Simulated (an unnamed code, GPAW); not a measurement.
# ethane-1,2-dithiol between two Cu chains: relaxation, then transmission at several levels, part 4 of 4

Aim: the conductance of ethane-1,2-dithiol between two Cu chains after relaxation, and whether geometry, basis or functional moves it most.

GPAW 26.7.0 and the unnamed code; unnamed-code plane waves; relaxation of the junction with the lead ends held (the session's first sound run).

So far, transmission at the Fermi level (one spin): step 3 (plane waves, PBE) 0.00344; step 5 (single-zeta polarised basis, PBE, GPAW) 0.0142; step 6 (minimal basis, PBE, GPAW) 9.8e-4; step 7 (LDA in the dzp basis: xc = "LDA") 0.00989; step 8 (the structure as built: geometry = "as built", PBE, GPAW) 0.0167.

**11. Smearing 0.05, temperature 150: width = 0.05 and temperature = 150**

Smearing helps the SCF of a metal converge, but it blurs occupations at band edges near the Fermi level. Temperature enters only through the Fermi window.

This step: GPAW LCAO, PAW setups; Landauer transmission from Green's functions with principal layers (ASE), zero bias (GPAW 26.7.0).

run.py

```python
import json
import numpy as np
from ase import Atoms
from ase.transport.calculators import TransportCalculator
from gpaw import GPAW, FermiDirac
from gpaw.lcao.tools import get_lcao_hamiltonian
from scipy.linalg import eigh

# The junction with lead layers at both ends, along the third cell vector
device = Atoms(
    ['Cu', 'Cu', 'Cu', 'Cu', 'Cu', 'Cu', 'S', 'H', 'H', 'C', 'C', 'H', 'H', 'S', 'Cu', 'Cu', 'Cu', 'Cu', 'Cu', 'Cu'],
    positions=[
        [4.67251, 4.50000, 1.15000],
        [4.67251, 4.50000, 3.45000],
        [4.67251, 4.50000, 5.75000],
        [4.67251, 4.50000, 8.05000],
        [3.79011, 3.92288, 10.13947],
        [4.82632, 4.37476, 12.19634],
        [5.21732, 3.73378, 14.18477],
        [5.94365, 4.20887, 16.99030],
        [4.83448, 5.82397, 15.39626],
        [4.46795, 4.79526, 15.49861],
        [4.85281, 4.21638, 16.86851],
        [4.48763, 3.18708, 16.97025],
        [3.37702, 4.80428, 15.37767],
        [4.10021, 5.27635, 18.18169],
        [4.51083, 4.63356, 20.16604],
        [5.53424, 5.10296, 22.22441],
        [4.67251, 4.50000, 24.31377],
        [4.67251, 4.50000, 26.61377],
        [4.67251, 4.50000, 28.91377],
        [4.67251, 4.50000, 31.21377]],
    cell=[[9.34503, 0.0, 0.0], [0.0, 9.0, 0.0], [0.0, 0.0, 32.36377]],
    pbc=True)

# One principal layer of the lead: the first 3 atoms of the device
lead = Atoms(
    ['Cu', 'Cu', 'Cu'],
    positions=[
        [4.67251, 4.50000, 1.15000],
        [4.67251, 4.50000, 3.45000],
        [4.67251, 4.50000, 5.75000]],
    cell=[[9.34503, 0.0, 0.0], [0.0, 9.0, 0.0], [0.0, 0.0, 6.9]],
    pbc=True)

settings = dict(mode='lcao', basis='dzp', xc='PBE', h=0.2,
                occupations=FermiDirac(0.05), maxiter=250,
                mixer=dict(beta=0.1, nmaxold=8, weight=100.0),
                convergence=dict(density=0.0001))
energies = np.arange(-2, 2 + 1e-9, 0.025)
eta = 0.0001
n1, n2 = 1, 1
# k and -k transmit alike, so half of the mesh across the current serves
mesh = [(i, j) for i in range(n1) for j in range(n2) if (i, j) <= (-i % n1, -j % n2)]
weights = np.array([1 if (i, j) == (-i % n1, -j % n2) else 2 for i, j in mesh]) / (n1 * n2)

# [... helper functions left out ...]
fermi_lead = ground_state(lead, (1, 1, 16), 'lead.txt')
fermi_device = ground_state(device, (1, 1, 3), 'device.txt')
# [... loop over the mesh left out, but for ...]
        # Shift the lead onto the potential of the device's first layer
        shift = ((H[:, 0, 0] - H0[:, 0, 0]) / S0[0, 0]).real.mean()
# [...]
kT = 8.617333e-5 * 150
bias = [0.1, 0.2, 0.5, 1.0, 1.5, 2.0]
# [... integrals and printing left out ...]
```

Launch:

```sh
$ OMP_NUM_THREADS=1 OPENBLAS_NUM_THREADS=1 python run.py
```

The log of the run:

```text
basis functions: device 252, principal layer 45
Fermi level: lead -3.7374 eV, device -3.6691 eV; lead shifted by 0.0252 eV
largest coupling past the next layer 4.61e-05 eV, largest misfit of the first layer 0.049 eV
  E-E_F (eV)   T (one spin)  [channel counts left out]
    -2.000    4.2534e-04
    -1.975    4.5824e-04
    -1.950    4.9252e-04
    -1.925    5.3229e-04
    -1.900    5.8004e-04
    -1.875    6.3736e-04
    -1.850    7.0504e-04
    -1.825    7.8281e-04
    -1.800    8.6839e-04
    -1.775    9.5539e-04
    -1.750    1.0292e-03
    -1.725    1.0579e-03
    -1.700    9.7581e-04
    -1.675    6.6022e-04
    -1.650    6.5407e-05
    -1.625    4.2272e-03
[...]
1.825    9.9752e-03
     1.850    1.0331e-02
     1.875    1.0715e-02
     1.900    1.1131e-02
     1.925    1.1581e-02
     1.950    1.2070e-02
     1.975    1.2599e-02
     2.000    1.3174e-02
conductance at 150 K: 0.11364 G0 a cell; thermopower 138 uV/K
current from the zero-bias T(E) at 0.1 V: 1.2295 uA
current from the zero-bias T(E) at 0.2 V: 3.9742 uA
current from the zero-bias T(E) at 0.5 V: 14.478 uA
current from the zero-bias T(E) at 1.0 V: 20.137 uA
current from the zero-bias T(E) at 1.5 V: 23.265 uA
current from the zero-bias T(E) at 2.0 V: 24.595 uA
```

Numbers from this step:

```yaml
conductance: 0.1136 G₀
largest_coupling_past_the_next_principal_layer: 4.61e-5 eV
largest_misfit_of_the_first_principal_layer: 0.04903 eV
shift_that_aligns_the_lead: 0.02515 eV
transmission_at_the_fermi_level_one_spin: 0.08222
```

One spin. Table of transmission, zone mean by energy, zero at the Fermi level:

| energy (eV) | transmission, zone mean |
| --- | --- |
| -2.0000 | 4.3e-4 |
| -1.7500 | 0.00103 |
| -1.6000 | 0.934 |
| -1.5000 | 0.0469 |
| -1.3000 | 0.986 |
| -1.2500 | 0.692 |
| -1.0000 | 0.179 |
| -0.7500 | 0.0660 |
| -0.5000 | 0.0862 |
| -0.2500 | 0.986 |
| -0.1000 | 0.982 |
| 0.0000 | 0.0822 |
| 0.2500 | 0.00721 |
| 0.5000 | 0.00840 |
| 0.7500 | 0.00727 |
| 1.0000 | 0.00654 |
| 1.2500 | 0.00648 |
| 1.5000 | 0.00719 |
| 1.7500 | 0.00906 |
| 2.0000 | 0.0132 |

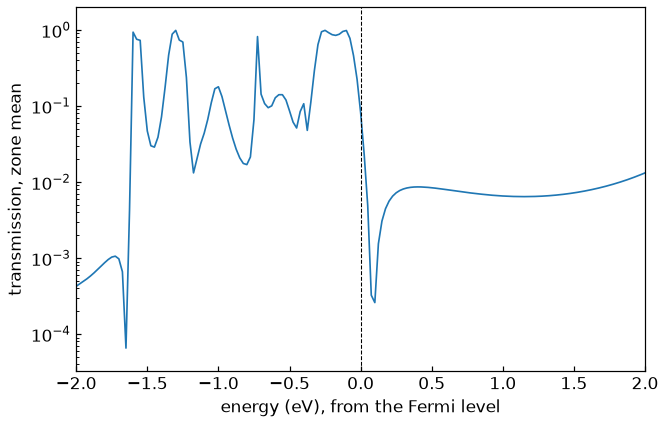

Transmission, zone mean, plotted against energy.

Not self-consistent under bias; the bias window is split evenly. Current through one cell, from the zero-bias transmission against bias:

| bias (V) | current through one cell, from the zero-bias transmission (μA) |
| --- | --- |
| 0.100 | 1.23 |
| 0.200 | 3.97 |
| 0.500 | 14.5 |
| 1.000 | 20.1 |
| 1.500 | 23.3 |
| 2.000 | 24.6 |

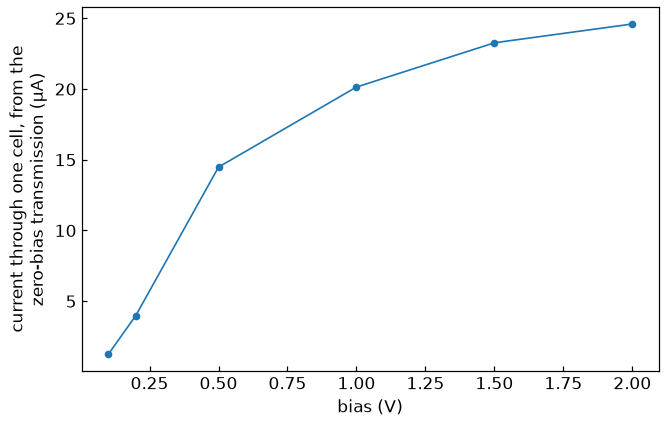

Current through one cell, from the zero-bias transmission, plotted against bias.

Table of transmission of the three most open eigenchannels by energy, zero at the Fermi level:

| energy (eV) | channel 1 | channel 2 | channel 3 |
| --- | --- | --- | --- |
| -2.0000 | 4.3e-4 | 0 | 0 |
| -1.7500 | 0.00103 | 0 | 0 |
| -1.5000 | 0.0457 | 0.00120 | 6.8e-7 |
| -1.2500 | 0.612 | 0.0808 | 9.7e-7 |
| -1.0000 | 0.0908 | 0.0870 | 9.1e-4 |
| -0.7500 | 0.0498 | 0.0152 | 9.8e-4 |
| -0.5000 | 0.0683 | 0.0167 | 0.00121 |
| -0.2500 | 0.986 | 3.2e-4 | 8.7e-6 |
| 0.0000 | 0.0822 | 1.3e-12 | 0 |
| 0.2500 | 0.00721 | 0 | 0 |
| 0.5000 | 0.00840 | 0 | 0 |
| 0.7500 | 0.00727 | 0 | 0 |
| 1.0000 | 0.00654 | 0 | 0 |
| 1.2500 | 0.00648 | 0 | 0 |
| 1.5000 | 0.00719 | 0 | 0 |
| 1.7500 | 0.00906 | 0 | 0 |
| 2.0000 | 0.0132 | 0 | 0 |

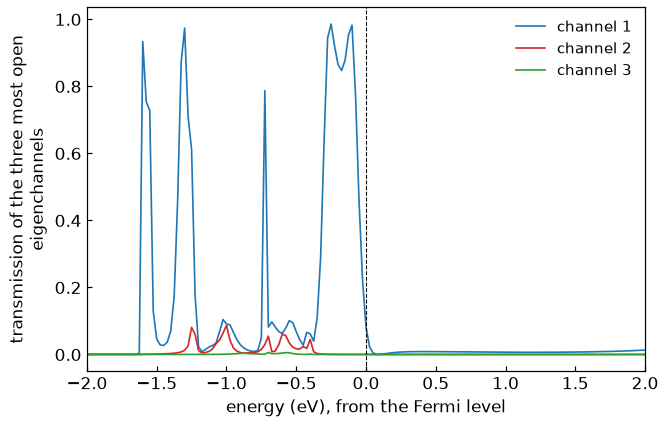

Transmission of the three most open eigenchannels, plotted against energy.

With these changes, and at 150 K in place of 300 K, the conductance is 0.114 G₀ against 0.0449 in the dzp run; T at the Fermi level, which temperature doesn't enter, is 0.0822 against 0.00526.

**12. Results**

| Item | Value |
| --- | --- |
| conductance | 0.0449 G₀ |
| transmission at the Fermi level, mean of the spins | 0.00526 |

In the dzp basis the junction conducts 0.0449 G₀ at 300 K, with T = 0.00526 a spin at the Fermi level; no smaller basis tried comes within 10 % of that conductance. Relaxation moved atoms by up to 1.7 Å and took the conductance from 0.0285 to 0.0449 G₀, as a ratio a larger change than the step from dzp to the minimal basis. The conductance differs from T at the Fermi level because it averages T(E) over the thermal window, about 0.09 eV wide, in which T changes. Plane waves (PBE) give T = 0.00344 there. The junction is in the tunnelling regime at the Fermi level. Measured against the first run (pw-pbe), the nearest curve is that of dzp (r.m.s. 0.11) and the farthest that of asbuilt (0.26). Wall time: 208 s (pw-pbe), on a shared host; the plane-wave run used 4 threads. Moves of this size go well beyond a change of bond lengths: the free chain atoms or the scatterer took up a new arrangement, and the name in the title describes the start. The leads kept an estimated spacing and the cell its length, so the junction may be under some tension or compression. Semilocal functionals put molecular levels too near the Fermi level, so such conductances usually come out too high, and chain electrodes have a sharper density of states than real ones. Energies count from the junction cell's Fermi level; in the run with T = 0.00526 there, the aligned lead's own level lies at -0.0019 eV, where T interpolates to 0.00587; the finite cell leaves the answer open by at least that much. An evenly spaced straight chain is an idealisation: free chains tend to dimerise, zigzag or, where a band edge lies near the Fermi level, turn magnetic. The currents use the zero-bias T(E) throughout, which holds only while the bias is small against the distance to the nearest feature. Within about eight thermal energies of the Fermi level ln T(E) bends sharply from one computed energy to the next, or the lead's channel count changes, so the thermal averages, above all the thermopower, rest on an interpolation that may be rough.

[Logs are printed without paths, hosts, clocks, repeated set-up lines and the standing remarks that a program may print on its own settings, such as how far it seeks lower states.]

[Hosts, paths, dates, database ids (printed as entryN), source tags and the programs' standing remarks are cut or masked in the printed files.]
